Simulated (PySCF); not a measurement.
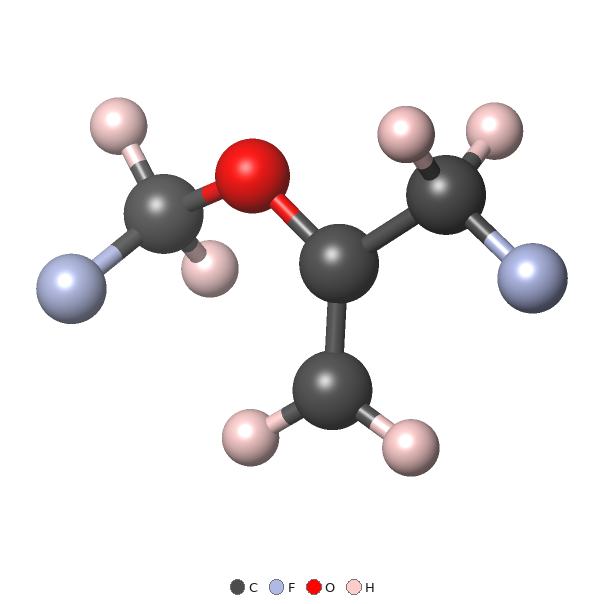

The geometry was computed by an optimisation with PBE0-D3(BJ)/def2-SVP. No frequency run is at hand to confirm it as a minimum. Level of theory: WP04/pcSseg-1, gas phase (PySCF 2.14.0).

**Give the dipole moment at this level.**

2.32 D.

**Estimate the HOMO energy (Kohn–Sham orbital).**

−8.34 eV.

**Estimate the HOMO–LUMO gap.**

6.56 eV.

The WP04/pcSseg-1 NMR shielding run behind this (13 atoms in its input) took 12 s of wall time on one thread of Arm Neoverse V2, with a peak memory of 0.78 GiB. The host was shared with other jobs.
